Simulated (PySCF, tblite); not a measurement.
**C4H2AsBN2: geometry, infrared bands and NMR shifts**

Wanted: the infrared bands and NMR shifts of C4H2AsBN2 (`N#CC#CB([AsH2])C#N`), by calculation.

Computed with tblite 0.8.0 and PySCF 2.14.0, with density-fitted response routines of our own, on a single molecule in the gas phase. Atoms are numbered from 0 throughout.

### 1 The starting structure

10 atoms, charge 0, multiplicity 1; geometry from: force field or distance geometry start.

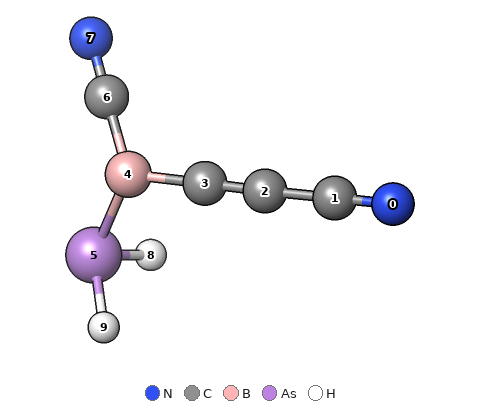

As it starts; nitrogen blue, carbon grey, boron pink, arsenic purple, hydrogen white, atoms numbered.

### 2 Geometry optimisation with GFN2-xTB

The job: settings as JSON, then the geometry in Å.

```
{"job": {"kind": "relax", "xc": "GFN2-xTB", "basis": "xTB"}, "charge": 0, "multiplicity": 1}
N      3.775200    -2.172900    -0.171200
C      2.795300    -1.527000    -0.028100
C      1.637200    -0.760100     0.170600
C      0.640000    -0.072300     0.317400
B     -0.634000     0.793500     0.511800
As    -2.438000    -0.087200     0.018700
C     -0.543700     2.293300     0.080600
N     -0.461400     3.418800    -0.245600
H     -2.303300    -0.440900    -1.511100
H     -2.458400    -1.440600     0.834300
```

Run with:

```
$ OMP_NUM_THREADS=1 python probes_run.py task.json out
```

One launch serves the whole session: the jobs run in the order shown.

What it wrote:

```text
step      E/eV     max force
  0    -511.88114    3.815
  1    -511.79031    8.478
  2    -512.27362    2.158
  3    -512.39357    4.198
  4    -512.59727    1.497
  5    -512.67558    0.957
  6    -512.74188    1.175
  7    -512.74667    2.828
  8    -512.79326    0.519
  9    -512.80690    0.407
 10    -512.82428    0.682
 11    -512.83339    0.541
 12    -512.83992    0.219
 13    -512.84222    0.159
 14    -512.84524    0.268
 15    -512.85058    0.391
 16    -512.85624    0.374
 17    -512.85976    0.193
 18    -512.86175    0.140
 19    -512.86340    0.201
 20    -512.86577    0.248
 21    -512.86878    0.253
 22    -512.87161    0.213
 23    -512.87389    0.139
 24    -512.87620    0.260
 25    -512.87932    0.387
 26    -512.88293    0.408
 27    -512.88599    0.280
 28    -512.88813    0.126
 29    -512.88992    0.171
 30    -512.89250    0.358
 31    -512.89585    0.404
 32    -512.89851    0.276
 33    -512.89989    0.100
 34    -512.90106    0.112
 35    -512.90273    0.265
 36    -512.90510    0.272
 37    -512.90828    0.177
 38    -512.91068    0.191
 39    -512.91257    0.204
 40    -512.91400    0.223
 41    -512.91606    0.197
 42    -512.91849    0.203
 43    -512.91986    0.132
 44    -512.92154    0.119
 45    -512.92337    0.188
 46    -512.92568    0.338
 47    -512.92869    0.399
 48    -512.93182    0.292
 49    -512.93446    0.174
 50    -512.93661    0.134
 51    -512.93837    0.137
 52    -512.93896    0.427
 53    -512.94145    0.265
 54    -512.94356    0.149
 55    -512.94862    0.206
 56    -512.95188    0.332
 57    -512.95445    0.249
 58    -512.95611    0.309
 59    -512.95933    0.252
 60    -512.96074    0.115
 61    -512.96215    0.084
 62    -512.96271    0.119
 63    -512.96297    0.049
 64    -512.96322    0.051
 65    -512.96407    0.101
 66    -512.96542    0.108
 67    -512.96685    0.153
 68    -512.96776    0.116
 69    -512.96859    0.091
 70    -512.96930    0.078
 71    -512.96979    0.061
 72    -512.97023    0.098
 73    -512.97063    0.090
 74    -512.97120    0.106
 75    -512.97211    0.075
 76    -512.97301    0.057
 77    -512.97347    0.067
 78    -512.97376    0.049
 79    -512.97408    0.088
 80    -512.97447    0.071
 81    -512.97526    0.066
 82    -512.97623    0.115
 83    -512.97711    0.137
 84    -512.97791    0.110
 85    -512.97871    0.099
 86    -512.97933    0.090
 87    -512.97965    0.035
 88    -512.97977    0.052
 89    -512.97981    0.023
 90    -512.97985    0.018
 91    -512.97991    0.024
 92    -512.97996    0.038
 93    -512.98011    0.052
 94    -512.98034    0.099
 95    -512.98066    0.067
 96    -512.98094    0.086
 97    -512.98108    0.033
 98    -512.98115    0.028
 99    -512.98120    0.016
100    -512.98122    0.019
101    -512.98124    0.014
102    -512.98125    0.015
103    -512.98127    0.014
104    -512.98129    0.016
105    -512.98133    0.021
106    -512.98138    0.023
107    -512.98142    0.026
108    -512.98146    0.025
109    -512.98149    0.022
110    -512.98150    0.005
```

Relaxation path: (not every step is listed) (the energy doesn't fall at every step)

```csv
step,energy from step 0 (eV),largest force (eV/Å)
0,0.0000,3.8151
1,0.0908,8.4778
2,-0.3925,2.1577
3,-0.5124,4.1975
4,-0.7161,1.4970
5,-0.7944,0.9567
6,-0.8607,1.1747
7,-0.8655,2.8285
8,-0.9121,0.5190
17,-0.9786,0.1926
26,-1.0018,0.4080
35,-1.0216,0.2650
44,-1.0404,0.1187
53,-1.0603,0.2653
62,-1.0816,0.1194
71,-1.0886,0.0608
80,-1.0933,0.0712
89,-1.0987,0.0234
98,-1.1000,0.0279
105,-1.1002,0.0214
106,-1.1002,0.0232
107,-1.1003,0.0265
108,-1.1003,0.0255
109,-1.1003,0.0220
110,-1.1004,0.0051
```

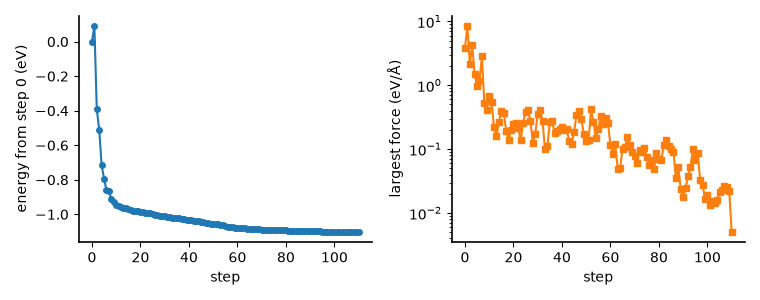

Energy and force, step by step.

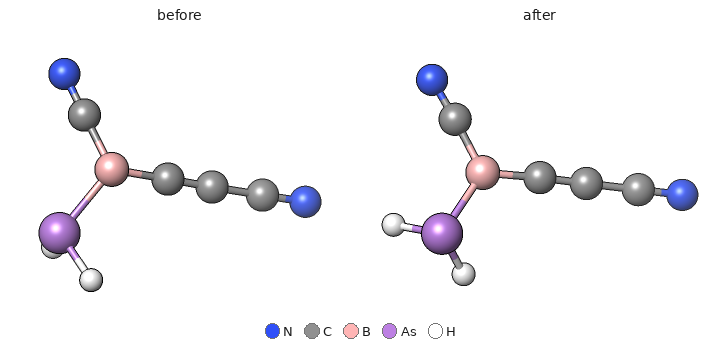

Before and after, at one scale.

Close pairs (by a distance rule), those that changed most:

```csv
bond,before (Å),after (Å),change (Å)
As5–H9,1.580,1.502,-0.078
As5–H8,1.576,1.500,-0.076
C3–B4,1.553,1.487,-0.065
B4–As5,2.067,2.014,-0.053
B4–C6,1.563,1.513,-0.050
C1–C2,1.403,1.359,-0.044
N0–C1,1.182,1.151,-0.032
C6–N7,1.175,1.150,-0.025
```

The final coordinates are the input of the step that follows.

### 3 Harmonic vibrations with GFN2-xTB

The job: settings as JSON, then the geometry in Å.

```
{"job": {"kind": "ir", "xc": "GFN2-xTB", "basis": "xTB"}, "charge": 0, "multiplicity": 1}
N      3.857266    -2.131933     0.215023
C      2.883822    -1.518693     0.197705
C      1.732835    -0.796720     0.177319
C      0.704844    -0.139344     0.160040
B     -0.576181     0.615415     0.119230
As    -2.340526    -0.271020     0.515588
C     -0.556933     2.107275    -0.134300
N     -0.600453     3.238525    -0.334062
H     -3.051507     0.390140    -0.627255
H     -2.044285    -1.488991    -0.311815
```

What it wrote:

```text
mode    cm-1     km/mol
  1      46.4      3.24
  2      71.4     11.35
  3      91.1      3.24
  4     130.9      1.96
  5     155.5      3.90
  6     177.2      1.44
  7     278.0     17.15
  8     302.1      1.11
  9     346.8      6.38
 10     419.2     17.67
 11     445.3      1.50
 12     484.7      9.24
 13     506.9      3.71
 14     625.6      2.79
 15     658.4     24.10
 16     780.4      6.84
 17     968.6     48.75
 18     995.4    181.35
 19    1238.3     37.63
 20    1914.3    501.23
 21    1930.9    614.85
 22    2191.0      2.28
 23    2315.8    105.86
 24    2325.1    156.59
```

The strongest bands and the atoms that carry them (share of the mass-weighted mode):

```csv
cm⁻¹,km/mol,atoms
658,24.1,"H9 63 %, H8 27 %"
969,48.8,"B4 42 %, H9 11 %"
995,181.3,"H8 41 %, H9 40 %, B4 11 %"
1238,37.6,"B4 47 %, C2 21 %, C3 20 %"
1914,501.2,H9 94 %
1931,614.9,H8 94 %
2316,105.9,"C6 50 %, N7 35 %"
2325,156.6,"C1 51 %, N0 30 %"
```

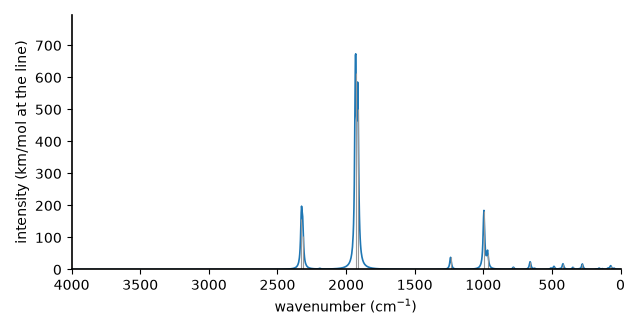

The infrared spectrum from these modes, unscaled. Lines are broadened to a width of 14 cm⁻¹ (Lorentzian).

### 4 NMR shieldings: PBE0/pcSseg-1

The job, as its differences from that of step 3:

```diff
@@ -1,2 +1,2 @@
-{"job": {"kind": "ir", "xc": "GFN2-xTB", "basis": "xTB"}, "charge": 0, "multiplicity": 1}
+{"job": {"kind": "nmr", "xc": "PBE0", "basis": "pcSseg-1"}, "charge": 0, "multiplicity": 1}
 N      3.857266    -2.131933     0.215023
```

With the program's defaults for keys left out, this is: GIAO PBE0/pcSseg-1 NMR shielding, non-relativistic, gas phase.

What it wrote:

```text
coarse grid: 48416 points
cycle   1  E = -2522.8108459254  dE =  3.591e-01  |g| = 8.069e-01  |ddm| = 3.690e+00
cycle   2  E = -2522.6070801955  dE =  2.038e-01  |g| = 1.158e+00  |ddm| = 1.577e+00
cycle   3  E = -2522.8316645955  dE = -2.246e-01  |g| = 4.617e-01  |ddm| = 1.258e+00
cycle   4  E = -2522.8759232361  dE = -4.426e-02  |g| = 1.006e-01  |ddm| = 3.609e-01
cycle   5  E = -2522.8770519537  dE = -1.129e-03  |g| = 6.283e-02  |ddm| = 1.148e-01
cycle   6  E = -2522.8781039493  dE = -1.052e-03  |g| = 9.627e-03  |ddm| = 4.687e-02
cycle   7  E = -2522.8781187002  dE = -1.475e-05  |g| = 5.621e-03  |ddm| = 1.353e-02
cycle   8  E = -2522.8781254306  dE = -6.730e-06  |g| = 1.598e-03  |ddm| = 4.858e-03
final grid: 101848 points
cycle   9  E = -2522.8781183156  dE =  1.792e-06  |g| = 3.368e-03  |ddm| = 4.825e-03
cycle  10  E = -2522.8781076463  dE =  1.067e-05  |g| = 7.810e-03  |ddm| = 7.856e-03
cycle  11  E = -2522.8781206876  dE = -1.304e-05  |g| = 6.597e-04  |ddm| = 5.218e-03
cycle  12  E = -2522.8781207876  dE = -1.000e-07  |g| = 1.372e-04  |ddm| = 6.597e-04
cycle  13  E = -2522.8781207927  dE = -5.030e-09  |g| = 3.804e-05  |ddm| = 1.383e-04
cycle  14  E = -2522.8781207930  dE = -3.502e-10  |g| = 1.118e-05  |ddm| = 3.654e-05
converged SCF energy = -2522.8781207930

GIAO shielding tensors (ppm)
atom      isotropic    diamagn.    paramagn.     s11        s22        s33       span
  0 N      -98.333     341.644    -439.976   -278.650   -209.714    193.367    472.017
  1 C       77.157     266.255    -189.099    -31.364    -30.950    293.783    325.147
  2 C       51.916     246.648    -194.732     24.761     37.236     93.750     68.989
  3 C       97.918     256.460    -158.542    -17.393     -8.106    319.252    336.645
  4 B       28.022     191.565    -163.544   -105.662     56.333    133.394    239.056
  5 As    1636.481    2876.972   -1240.491   1208.932   1746.442   1954.069    745.137
  6 C       58.154     259.654    -201.500    -62.694    -58.121    295.276    357.971
  7 N     -150.560     336.025    -486.585   -302.872   -240.880     92.071    394.943
  8 H       27.752      27.525       0.228     20.884     23.624     38.749     17.865
  9 H       27.846      28.439      -0.593     20.830     24.249     38.460     17.631
```

It took 24 s on 1 thread of Arm Neoverse V2, shared host; peak memory 0.76 GiB.

The references, computed at this level on geometries of the same kind, shield at (ppm): 1H TMS 31.72, 13C TMS 186.9, 15N NH3 267.7, 11B BF3·OEt2 100.1, 75As AsH3 1989. Their shielding less the atom's gives the shift. The references are single molecules in the gas phase, so shifts against H2O, NH3, PH3, H3PO4 or CFCl3 are not on the usual liquid scales and can be off by tens of ppm. Shifts against hydride references such as AlH4− lie on their own scale. Atoms listed in one row are averaged.

```csv
atoms,environment,σ (ppm),δ (ppm)
C2,alkyne carbon,51.9,135.0
C6,nitrile carbon,58.2,128.8
C1,nitrile carbon,77.2,109.8
C3,alkyne carbon,97.9,89.0
"H8, H9",hydrogen on an arsenic bonded to B,27.80,3.92
N7,nitrile nitrogen,-150.6,418.3
N0,nitrile nitrogen,-98.3,366.1
B4,"boron bonded to 2 C, As",28.0,72.0
As5,"arsenic bonded to B, 2 H",1636,352
```

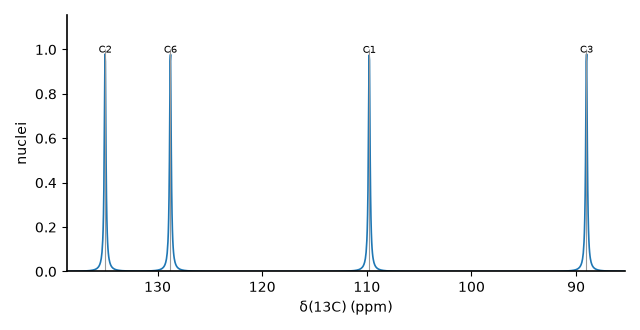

13C lines at the computed shifts, without couplings. Lines are broadened to a width of 0.18 ppm (Lorentzian).

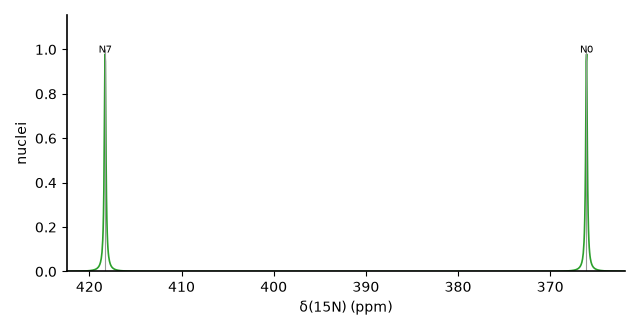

15N lines at the computed shifts, without couplings. Lines are broadened to a width of 0.21 ppm (Lorentzian).

Charges from the same density, by scheme (e):

```csv
atoms,Mulliken,IAO,Hirshfeld,ESP fit
N0,-0.19,-0.17,-0.15,-0.40
C1,-0.15,0.15,0.10,0.50
C2,0.17,-0.01,0.02,-0.14
C3,-0.07,-0.06,-0.06,-0.09
B4,0.51,0.00,0.14,0.19
As5,-0.18,0.20,0.13,-0.06
C6,-0.08,0.04,0.01,0.28
N7,-0.20,-0.16,-0.17,-0.38
```

ESP fit charges:

```csv
atom,value (e)
N0,-0.40
C1,0.50
C2,-0.14
C3,-0.09
B4,0.19
As5,-0.06
C6,0.28
N7,-0.38
H8,0.06
H9,0.06
```

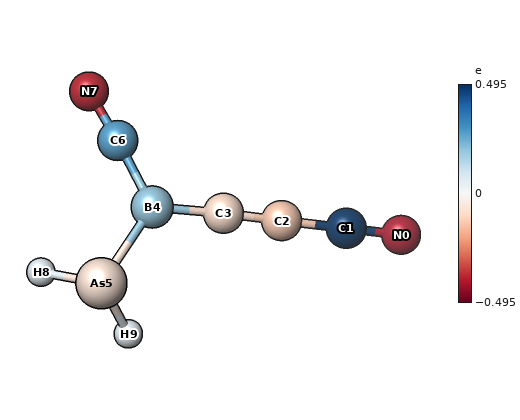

ESP fit charges, as colours on the atoms.

Mayer bond orders: N0–C1 2.85, C1–C2 1.13, C2–C3 2.20, C3–B4 1.06, B4–As5 1.04, B4–C6 0.95, C6–N7 2.85.

### 5 Results

| quantity | value |
| --- | --- |
| strongest single infrared mode (GFN2-xTB) | 1931 cm⁻¹, 615 km/mol |
| zero-point energy (GFN2-xTB) | 27.7 kcal/mol |
| 13C shifts against TMS (PBE0/pcSseg-1) | 135.0, 128.8, 109.8, 89.0 ppm |
| 1H shifts against TMS (PBE0/pcSseg-1, means over atoms taken as alike) | 3.92 ppm |
| 15N shifts against NH3 (PBE0/pcSseg-1) | 418.3, 366.1 ppm |
| 11B shifts against BF3·OEt2 (PBE0/pcSseg-1) | 72.0 ppm |
| 75As shifts against AsH3 (PBE0/pcSseg-1) | 352 ppm |

**Reading.** The optimisation took 110 steps and gained 1.100 eV; among the close pairs (by a distance rule), As5–H9 changed most, from 1.580 to 1.502 Å. No mode is imaginary among the 24: a minimum at this level. The strongest single mode, at 1931 cm⁻¹, moves mainly H8. GFN2-xTB is a fitted tight-binding method: band positions and strengths are rough. Its intensities can rank the bands wrongly. At PBE0/pcSseg-1: Shielding is most anisotropic at As5 (span 745 ppm, paramagnetic term -1240 ppm). Spin-orbit coupling is left out, which matters for shieldings and couplings at and beside the heavy atoms.
